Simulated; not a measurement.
**Molecular dynamics of Si$_{2}$NH$_{8}$OF (part 3 of 4)**

Continued. System: Si$_{2}$NH$_{8}$OF. Method: RKS PBE/def2-SVP. It belongs to a series of runs on one base structure; here: dynamics from the highest image of the converged band.

Geometry of the input (Å):
```
Si -0.1636  -0.5963  -1.0603
F  0.8936  1.1347  -0.1708
O  -1.2857  -0.1973  0.0986
Si -1.3138  1.1469  1.1496
H  0.0787  0.1866  -2.3105
H  -0.6628  -1.9491  -1.5103
H  1.5712  0.0316  0.0101
N  1.4914  -1.0957  -0.2776
H  -2.6715  1.0282  1.7952
H  -0.3035  1.0287  2.2552
H  -1.2593  2.4712  0.4523
H  1.4115  -1.7643  0.5003
H  2.2140  -1.4252  -0.9318
```

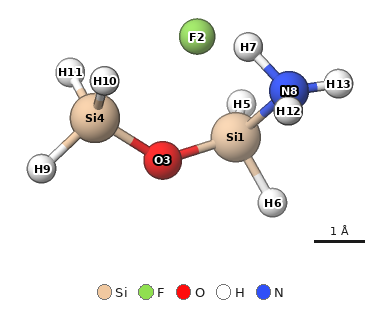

Figure 1. The geometry at step 65 of the log (ball-and-stick view, seen at a tilt; atoms are numbered from 1 in the order of the input).

### Trajectory as extended XYZ, continued
```
13
Properties=species:S:1:pos:R:3:forces:R:3 step=6 time_fs=3.0 energy=-22116.93483 temperature=75.1
Si   -0.1551   -0.5938   -1.0563   -0.2974  -0.1506  -0.3562
F     0.9008    1.1360   -0.1735   -0.0028  -0.0360  -0.0013
O    -1.2897   -0.2088    0.0958    0.0578   0.4636   0.2367
Si   -1.3202    1.1537    1.1551    0.2104  -0.3100  -0.4250
H     0.0974    0.1666   -2.3420   -0.0584  -0.1302   0.3019
H    -0.6685   -1.9648   -1.4763    0.0781   0.1715  -0.0471
H     1.5819    0.0405    0.0006   -0.0301  -0.0631  -0.0564
N     1.4794   -1.0947   -0.2876    0.6844  -0.0493  -0.2262
H    -2.6618    0.9937    1.7958   -0.2030   0.1023   0.0637
H    -0.3173    1.0121    2.2667    0.0206   0.0704  -0.0400
H    -1.2491    2.4797    0.4323   -0.0513  -0.1998   0.1764
H     1.4326   -1.7643    0.4810   -0.2478  -0.1440   0.4089
H     2.1987   -1.4708   -0.9299   -0.1605   0.2750  -0.0355
13
Properties=species:S:1:pos:R:3:forces:R:3 step=12 time_fs=6.0 energy=-22116.89624 temperature=48.0
Si   -0.1476   -0.5918   -1.0533   -0.6086  -0.2876  -0.3070
F     0.9080    1.1372   -0.1761   -0.0223  -0.0472  -0.0133
O    -1.2934   -0.2178    0.0943    0.1302   0.8044   0.3802
Si   -1.3261    1.1595    1.1594    0.1563  -0.7741  -0.5278
H     0.1116    0.1371   -2.3500   -0.0531  -0.0369   0.2544
H    -0.6681   -1.9671   -1.4466    0.0783   0.1455  -0.1282
H     1.5902    0.0442   -0.0134   -0.0298  -0.0846  -0.0600
N     1.4713   -1.0942   -0.2983    0.7484  -0.5013   0.6633
H    -2.6677    0.9679    1.8011   -0.1502   0.1940   0.0185
H    -0.3292    1.0014    2.2751    0.0385   0.1164  -0.0569
H    -1.2431    2.4731    0.4261   -0.0761  -0.1176   0.1774
H     1.4340   -1.7707    0.4889   -0.2870   0.3725  -0.1170
H     2.1728   -1.4955   -0.9329    0.0754   0.2163  -0.2835
13
Properties=species:S:1:pos:R:3:forces:R:3 step=18 time_fs=9.0 energy=-22116.88378 temperature=39.1
Si   -0.1419   -0.5906   -1.0511   -0.8440  -0.3312   0.0585
F     0.9152    1.1381   -0.1789   -0.0603  -0.0497  -0.0332
O    -1.2964   -0.2226    0.0947    0.2075   0.9712   0.4183
Si   -1.3314    1.1629    1.1621   -0.0646  -1.2416  -0.3805
H     0.1216    0.1055   -2.3383    0.0057   0.2000  -0.0729
H    -0.6614   -1.9580   -1.4279    0.0057  -0.0384  -0.2051
H     1.5961    0.0409   -0.0323   -0.0068  -0.0604  -0.0161
N     1.4679   -1.0965   -0.3055    0.7949  -0.2940   0.5180
H    -2.6854    0.9586    1.8076    0.0597   0.2500  -0.0835
H    -0.3379    1.0005    2.2787    0.0522   0.1242  -0.0442
H    -1.2434    2.4578    0.4341   -0.0680   0.1611   0.0297
H     1.4118   -1.7509    0.4920   -0.1672   0.1830  -0.0391
H     2.1514   -1.5016   -0.9574    0.0853   0.1259  -0.1498
13
Properties=species:S:1:pos:R:3:forces:R:3 step=24 time_fs=12.0 energy=-22116.87809 temperature=35.2
Si   -0.1388   -0.5904   -1.0488   -0.9353  -0.2351   0.2195
F     0.9220    1.1388   -0.1818   -0.1080  -0.0685  -0.0538
O    -1.2983   -0.2222    0.0974    0.2767   0.9432   0.3570
Si   -1.3370    1.1625    1.1637   -0.1448  -1.2747  -0.2978
H     0.1318    0.0902   -2.3315    0.0207   0.3089  -0.2284
H    -0.6542   -1.9518   -1.4264   -0.0534  -0.1446  -0.2121
H     1.6014    0.0327   -0.0524    0.0263   0.0011   0.0502
N     1.4694   -1.1005   -0.3098    0.7912   0.1817  -0.1871
H    -2.6989    0.9702    1.8074    0.1420   0.2217  -0.1108
H    -0.3422    1.0100    2.2786    0.0541   0.0945  -0.0219
H    -1.2495    2.4551    0.4451   -0.0504   0.2595  -0.0556
H     1.3756   -1.7181    0.4944    0.0294  -0.3192   0.3143
H     2.1362   -1.4968   -0.9927   -0.0485   0.0316   0.2264
13
Properties=species:S:1:pos:R:3:forces:R:3 step=29 time_fs=14.5 energy=-22116.88938 temperature=43.1
Si   -0.1383   -0.5908   -1.0465   -0.8898  -0.0808  -0.0284
F     0.9274    1.1392   -0.1844   -0.1401  -0.1070  -0.0623
O    -1.2987   -0.2179    0.1012    0.3166   0.7807   0.2424
Si   -1.3419    1.1593    1.1642   -0.0186  -0.8420  -0.3685
H     0.1413    0.0966   -2.3390   -0.0458   0.1932  -0.0267
H    -0.6513   -1.9549   -1.4388   -0.0455  -0.0557  -0.1420
H     1.6075    0.0258   -0.0661    0.0457   0.0610   0.0949
N     1.4743   -1.1032   -0.3138    0.3404   0.1123   0.3222
H    -2.7017    0.9944    1.8004    0.0418   0.1322  -0.0475
H    -0.3423    1.0242    2.2769    0.0376   0.0498  -0.0146
H    -1.2580    2.4685    0.4515   -0.0393   0.0663   0.0025
H     1.3469   -1.7068    0.5118    0.2615  -0.1039  -0.1782
H     2.1222   -1.4911   -1.0103    0.1356  -0.2060   0.2063
13
Properties=species:S:1:pos:R:3:forces:R:3 step=35 time_fs=17.5 energy=-22116.89558 temperature=47.5
Si   -0.1403   -0.5915   -1.0438   -0.7244   0.0795  -0.4194
F     0.9332    1.1391   -0.1877   -0.1397  -0.1758  -0.0518
O    -1.2977   -0.2091    0.1068    0.3351   0.4616   0.0474
Si   -1.3478    1.1532    1.1638    0.1978  -0.1288  -0.4042
H     0.1486    0.1182   -2.3483   -0.1445  -0.0095   0.2834
H    -0.6510   -1.9618   -1.4641   -0.0066   0.1344  -0.0112
H     1.6181    0.0223   -0.0752    0.0258   0.0958   0.0968
N     1.4819   -1.1059   -0.3166   -0.0140   0.1030   0.5726
H    -2.7030    1.0330    1.7889   -0.1344  -0.0071   0.0581
H    -0.3397    1.0449    2.2736   -0.0040  -0.0148  -0.0209
H    -1.2712    2.4881    0.4598   -0.0152  -0.2162   0.0805
H     1.3334   -1.7013    0.5186    0.3849  -0.0117  -0.3750
H     2.1165   -1.5006   -1.0160    0.2392  -0.3104   0.1437
13
Properties=species:S:1:pos:R:3:forces:R:3 step=41 time_fs=20.5 energy=-22116.91572 temperature=61.6
Si   -0.1445   -0.5920   -1.0424   -0.4953   0.1510  -0.4566
F     0.9384    1.1383   -0.1913   -0.0852  -0.2412  -0.0154
O    -1.2948   -0.1977    0.1126    0.3183   0.0763  -0.1777
Si   -1.3532    1.1467    1.1622    0.1970   0.3685  -0.1654
H     0.1439    0.1401   -2.3355   -0.1660  -0.0537   0.2816
H    -0.6516   -1.9582   -1.4906   -0.0125   0.1823   0.0848
H     1.6306    0.0266   -0.0765   -0.0401   0.0730   0.0409
N     1.4898   -1.1077   -0.3165    0.2262   0.2782  -0.2525
H    -2.7144    1.0712    1.7817   -0.1189  -0.1282   0.0771
H    -0.3375    1.0642    2.2687   -0.0435  -0.0777  -0.0157
H    -1.2855    2.4911    0.4740    0.0282  -0.2335   0.0180
H     1.3507   -1.7007    0.5004    0.2116  -0.3611   0.2910
H     2.1284   -1.5337   -1.0072   -0.0198  -0.0340   0.2898
13
Properties=species:S:1:pos:R:3:forces:R:3 step=47 time_fs=23.5 energy=-22116.92795 temperature=70.1
Si   -0.1503   -0.5920   -1.0422   -0.2492   0.1318  -0.0926
F     0.9432    1.1364   -0.1950    0.0020  -0.2759   0.0366
O    -1.2903   -0.1860    0.1175    0.2642  -0.2963  -0.3755
Si   -1.3580    1.1412    1.1602   -0.0293   0.5535   0.2568
H     0.1256    0.1589   -2.3008   -0.0979   0.0920  -0.0481
H    -0.6538   -1.9404   -1.5104   -0.0793   0.0246   0.0971
H     1.6397    0.0372   -0.0742   -0.1014   0.0376  -0.0250
N     1.4989   -1.1082   -0.3172    0.1031  -0.1258   0.1908
H    -2.7347    1.0986    1.7805    0.0811  -0.2105   0.0081
H    -0.3387    1.0770    2.2626   -0.0507  -0.1224   0.0225
H    -1.2974    2.4760    0.4889    0.0726   0.0158  -0.1540
H     1.3867   -1.7247    0.4994    0.0628   0.0432   0.0750
H     2.1412   -1.5709   -0.9771    0.0217   0.1324   0.0084
13
Properties=species:S:1:pos:R:3:forces:R:3 step=53 time_fs=26.5 energy=-22116.90124 temperature=51.5
Si   -0.1568   -0.5916   -1.0424    0.0134   0.0979   0.2061
F     0.9481    1.1332   -0.1984    0.0923  -0.2716   0.0872
O    -1.2843   -0.1758    0.1204    0.1705  -0.5779  -0.4731
Si   -1.3629    1.1373    1.1589   -0.1886   0.6634   0.5381
H     0.0989    0.1853   -2.2699   -0.0266   0.1953  -0.3120
H    -0.6627   -1.9207   -1.5222   -0.1338  -0.1614   0.0609
H     1.6403    0.0511   -0.0740   -0.1235   0.0240  -0.0663
N     1.5086   -1.1095   -0.3167   -0.0709  -0.4673   0.6763
H    -2.7486    1.1082    1.7802    0.1992  -0.2418  -0.0387
H    -0.3441    1.0796    2.2585   -0.0306  -0.1319   0.0683
H    -1.3032    2.4618    0.4911    0.0908   0.1998  -0.2465
H     1.4278   -1.7451    0.5048   -0.1083   0.4557  -0.1937
H     2.1564   -1.5973   -0.9465    0.1161   0.2158  -0.3067
13
Properties=species:S:1:pos:R:3:forces:R:3 step=59 time_fs=29.5 energy=-22116.90569 temperature=54.6
Si   -0.1632   -0.5909   -1.0420    0.2784   0.0889  -0.0165
F     0.9533    1.1288   -0.2015    0.1583  -0.2149   0.1220
O    -1.2774   -0.1686    0.1208    0.0368  -0.6987  -0.4135
Si   -1.3683    1.1356    1.1592   -0.0910   0.8833   0.4801
H     0.0693    0.2264   -2.2625   -0.0271   0.0093  -0.1520
H    -0.6824   -1.9134   -1.5285   -0.0878  -0.1410   0.0544
H     1.6307    0.0672   -0.0792   -0.0982   0.0255  -0.0684
N     1.5181   -1.1132   -0.3129    0.0433  -0.1234  -0.1471
H    -2.7470    1.0975    1.7772    0.0920  -0.2131  -0.0042
H    -0.3522    1.0710    2.2600   -0.0167  -0.0995   0.0741
H    -1.3014    2.4622    0.4738    0.0691   0.0551  -0.1221
H     1.4597   -1.7330    0.5006   -0.2509   0.0396   0.3806
H     2.1787   -1.6041   -0.9388   -0.1061   0.3891  -0.1875
13
Properties=species:S:1:pos:R:3:forces:R:3 step=65 time_fs=32.5 energy=-22116.91909 temperature=63.9
Si   -0.1688   -0.5900   -1.0418    0.4649  -0.0385  -0.4399
F     0.9593    1.1234   -0.2041    0.1796  -0.0737   0.1328
O    -1.2703   -0.1652    0.1190   -0.1226  -0.6269  -0.1966
Si   -1.3739    1.1366    1.1609    0.1538   0.9560   0.2419
H     0.0374    0.2675   -2.2674   -0.0319  -0.2677   0.1352
H    -0.7091   -1.9170   -1.5299    0.0347   0.0404   0.0772
H     1.6129    0.0855   -0.0899   -0.0249   0.0161  -0.0211
N     1.5275   -1.1178   -0.3094   -0.2593   0.1452  -0.2235
H    -2.7383    1.0687    1.7741   -0.1188  -0.1344   0.0634
H    -0.3619    1.0541    2.2676   -0.0242  -0.0346   0.0323
H    -1.2939    2.4668    0.4465    0.0209  -0.1781   0.0879
H     1.4717   -1.7143    0.5229   -0.1705  -0.0252   0.1963
H     2.1939   -1.5802   -0.9476   -0.1017   0.2213  -0.0858
13
Properties=species:S:1:pos:R:3:forces:R:3 step=71 time_fs=35.5 energy=-22116.90838 temperature=56.5
Si   -0.1730   -0.5892   -1.0428    0.5643  -0.3219  -0.5467
F     0.9660    1.1177   -0.2060    0.1567   0.1625   0.1248
O    -1.2639   -0.1652    0.1162   -0.2731  -0.4048   0.1071
Si   -1.3791    1.1404    1.1634    0.2297   0.6014   0.1131
H     0.0032    0.2873   -2.2627    0.0277  -0.3186   0.1468
H    -0.7331   -1.9178   -1.5249    0.1247   0.1295   0.0610
H     1.5931    0.1048   -0.1022    0.0714  -0.0318   0.0573
N     1.5353   -1.1215   -0.3070   -0.7856   0.2835   0.2504
H    -2.7385    1.0286    1.7758   -0.1577  -0.0195   0.0528
H    -0.3737    1.0343    2.2779   -0.0309   0.0426  -0.0139
H    -1.2846    2.4578    0.4259   -0.0239  -0.1628   0.1773
H     1.4699   -1.6958    0.5579    0.0257   0.1595  -0.4921
H     2.2018   -1.5385   -0.9645    0.0709  -0.1195  -0.0380
13
Properties=species:S:1:pos:R:3:forces:R:3 step=76 time_fs=38.0 energy=-22116.89090 temperature=44.1
Si   -0.1752   -0.5893   -1.0449    0.6072  -0.5690  -0.3092
F     0.9722    1.1135   -0.2072    0.1165   0.3891   0.1124
O    -1.2596   -0.1668    0.1143   -0.3586  -0.1787   0.3429
Si   -1.3829    1.1450    1.1658    0.0888   0.0348   0.1472
H    -0.0235    0.2837   -2.2500    0.1143  -0.1542  -0.0786
H    -0.7454   -1.9109   -1.5169    0.1298   0.0422  -0.0002
H     1.5809    0.1189   -0.1090    0.1353  -0.0934   0.1114
N     1.5383   -1.1232   -0.3043   -0.8137   0.6755  -0.4163
H    -2.7483    0.9935    1.7805   -0.0153   0.0939  -0.0294
H    -0.3855    1.0203    2.2858   -0.0152   0.0991  -0.0240
H    -1.2782    2.4404    0.4196   -0.0435   0.0619   0.1190
H     1.4689   -1.6729    0.5615    0.0949  -0.2125  -0.1847
H     2.2111   -1.5094   -0.9801   -0.0405  -0.1889   0.2095
13
Properties=species:S:1:pos:R:3:forces:R:3 step=82 time_fs=41.0 energy=-22116.86453 temperature=25.7
Si   -0.1761   -0.5910   -1.0483    0.6155  -0.6805   0.0679
F     0.9801    1.1102   -0.2082    0.0642   0.5911   0.1002
O    -1.2563   -0.1696    0.1136   -0.3792   0.0467   0.5084
Si   -1.3873    1.1505    1.1690   -0.0897  -0.5769   0.1687
H    -0.0463    0.2686   -2.2423    0.1975   0.0690  -0.3384
H    -0.7505   -1.9007   -1.5077    0.0794  -0.1559  -0.0836
H     1.5769    0.1284   -0.1085    0.1517  -0.1400   0.1297
N     1.5373   -1.1214   -0.3037   -0.7430   0.8822  -0.9055
H    -2.7605    0.9593    1.7835    0.1390   0.2092  -0.1115
H    -0.4005    1.0114    2.2937    0.0278   0.1411  -0.0010
H    -1.2739    2.4257    0.4206   -0.0540   0.3169   0.0186
H     1.4746   -1.6638    0.5544    0.0707  -0.4877   0.1784
H     2.2189   -1.4891   -0.9827   -0.0801  -0.2153   0.2681
13
Properties=species:S:1:pos:R:3:forces:R:3 step=88 time_fs=44.0 energy=-22116.88807 temperature=42.2
Si   -0.1752   -0.5947   -1.0515    0.5333  -0.4921   0.0834
F     0.9883    1.1095   -0.2087    0.0289   0.6315   0.0987
O    -1.2550   -0.1722    0.1157   -0.2960   0.1563   0.4883
Si   -1.3919    1.1544    1.1728   -0.0288  -0.6741  -0.0299
H    -0.0526    0.2574   -2.2608    0.1988   0.0235  -0.2041
H    -0.7485   -1.9029   -1.5052    0.0581  -0.2126  -0.0931
H     1.5852    0.1264   -0.0973    0.0821  -0.1055   0.0864
N     1.5317   -1.1146   -0.3077   -0.7145   0.2382   0.0592
H    -2.7623    0.9426    1.7776    0.0788   0.2467  -0.0865
H    -0.4131    1.0144    2.3015    0.0629   0.1475   0.0197
H    -1.2744    2.4356    0.4245   -0.0740   0.2255   0.0680
H     1.4860   -1.6899    0.5537   -0.0151   0.0428  -0.4451
H     2.2218   -1.4875   -0.9652    0.0856  -0.2276  -0.0450
13
Properties=species:S:1:pos:R:3:forces:R:3 step=94 time_fs=47.0 energy=-22116.91821 temperature=63.3
Si   -0.1726   -0.6000   -1.0545    0.3362  -0.2363  -0.1512
F     0.9967    1.1116   -0.2087    0.0135   0.5404   0.1092
O    -1.2552   -0.1741    0.1203   -0.1287   0.1443   0.3000
Si   -1.3966    1.1563    1.1764    0.2270  -0.3682  -0.2917
H    -0.0423    0.2470   -2.2952    0.1382  -0.1725   0.1592
H    -0.7410   -1.9216   -1.5100    0.0972  -0.0478  -0.0093
H     1.6003    0.1157   -0.0789   -0.0426  -0.0051  -0.0011
N     1.5220   -1.1063   -0.3121   -0.1277  -0.2472  -0.0502
H    -2.7584    0.9465    1.7649   -0.1326   0.1990   0.0167
H    -0.4207    1.0299    2.3107    0.0520   0.1187  -0.0009
H    -1.2812    2.4634    0.4348   -0.0885  -0.0815   0.1867
H     1.4952   -1.7164    0.5223   -0.2081   0.0969  -0.1830
H     2.2286   -1.5030   -0.9491   -0.1359   0.0592  -0.0843
13
Properties=species:S:1:pos:R:3:forces:R:3 step=100 time_fs=50.0 energy=-22116.92290 temperature=66.7
Si   -0.1689   -0.6060   -1.0579    0.1015  -0.1264  -0.1566
F     1.0051    1.1162   -0.2082    0.0042   0.4265   0.1270
O    -1.2561   -0.1751    0.1265    0.0752   0.0642   0.0277
Si   -1.4005    1.1571    1.1792    0.3457  -0.1191  -0.3141
H    -0.0200    0.2232   -2.3176    0.0737  -0.1965   0.2978
H    -0.7254   -1.9445   -1.5156    0.1065   0.1237   0.0826
H     1.6118    0.1047   -0.0606   -0.1530   0.1053  -0.0801
N     1.5114   -1.0992   -0.3169    0.2757  -0.3287  -0.4383
H    -2.7650    0.9673    1.7533   -0.2071   0.1160   0.0734
H    -0.4240    1.0554    2.3196    0.0049   0.0567  -0.0438
H    -1.2953    2.4855    0.4600   -0.0631  -0.2166   0.1616
H     1.4870   -1.7375    0.4783   -0.3381  -0.1733   0.4382
H     2.2248   -1.5140   -0.9408   -0.2262   0.2681  -0.1755
13
Properties=species:S:1:pos:R:3:forces:R:3 step=106 time_fs=53.0 energy=-22116.94306 temperature=80.8
Si   -0.1650   -0.6124   -1.0617   -0.0895  -0.1566   0.2174
F     1.0135    1.1227   -0.2072    0.0002   0.3667   0.1479
O    -1.2567   -0.1759    0.1329    0.2630  -0.0118  -0.2337
Si   -1.4035    1.1574    1.1811    0.1391  -0.1229  -0.0802
H     0.0088    0.1842   -2.3170    0.0392   0.0264   0.0775
H    -0.7013   -1.9581   -1.5146    0.0136   0.1121   0.1011
H     1.6105    0.1026   -0.0488   -0.1975   0.1961  -0.1077
N     1.5022   -1.0943   -0.3238    0.0529  -0.7476   0.3638
H    -2.7874    0.9981    1.7472   -0.0096   0.0313   0.0250
H    -0.4269    1.0856    2.3250   -0.0258  -0.0285  -0.0539
H    -1.3146    2.4911    0.4979    0.0002  -0.0594  -0.0399
H     1.4514   -1.7670    0.4624   -0.2333   0.2591  -0.0485
H     2.2047   -1.5047   -0.9487    0.0476   0.1348  -0.3688
13
Properties=species:S:1:pos:R:3:forces:R:3 step=112 time_fs=56.0 energy=-22116.94718 temperature=83.7
Si   -0.1613   -0.6193   -1.0648   -0.1967  -0.2031   0.6259
F     1.0219    1.1310   -0.2055    0.0150   0.3757   0.1718
O    -1.2558   -0.1766    0.1380    0.3984  -0.0350  -0.4150
Si   -1.4061    1.1573    1.1828   -0.1504  -0.1746   0.1225
H     0.0411    0.1477   -2.3102    0.0156   0.2747  -0.2053
H    -0.6766   -1.9631   -1.5054   -0.1465  -0.0406   0.0431
H     1.5928    0.1172   -0.0459   -0.1676   0.2541  -0.0868
N     1.4934   -1.0939   -0.3288   -0.0274  -0.7408   0.3132
H    -2.8104    1.0315    1.7432    0.2096  -0.0629  -0.0340
H    -0.4316    1.1133    2.3262   -0.0092  -0.1111  -0.0146
H    -1.3338    2.4919    0.5323    0.0667   0.1469  -0.2502
H     1.3969   -1.7781    0.4456    0.0289   0.2472  -0.1946
H     2.1854   -1.4830   -0.9845   -0.0363   0.0695  -0.0761
13
Properties=species:S:1:pos:R:3:forces:R:3 step=118 time_fs=59.0 energy=-22116.94302 temperature=80.8
Si   -0.1582   -0.6269   -1.0661   -0.2335  -0.2071   0.5461
F     1.0304    1.1410   -0.2029    0.0323   0.4934   0.1896
O    -1.2528   -0.1775    0.1410    0.4649   0.0148  -0.4788
Si   -1.4091    1.1568    1.1847   -0.2176   0.0146   0.0498
H     0.0743    0.1328   -2.3182   -0.0647   0.2487  -0.1017
H    -0.6642   -1.9710   -1.4926   -0.2590  -0.1040  -0.0258
H     1.5613    0.1532   -0.0502   -0.0512   0.2464  -0.0185
N     1.4844   -1.0977   -0.3324   -0.0659  -0.0458  -0.4511
H    -2.8171    1.0595    1.7368    0.1943  -0.1545  -0.0128
H    -0.4369    1.1317    2.3260    0.0272  -0.1608   0.0272
H    -1.3475    2.5032    0.5465    0.1070   0.0603  -0.2736
H     1.3440   -1.7731    0.4174    0.2058  -0.3740   0.2827
H     2.1629   -1.4555   -1.0263   -0.1397  -0.0320   0.2668
```

Cost: the PBE/def2-SVP dynamics run behind this (13 atoms in its input) needed 4.4 min (wall time) on 2 threads of Intel Xeon 6975P-C (Granite Rapids), with a peak memory of 0.17 GiB. The command was `dft run input.yaml --threads 2 --pin off --max-ram 3072MiB --backend cpu --events-out ev --progress --plain --runs-dir out`. The host was shared with other jobs. The program was a development build.
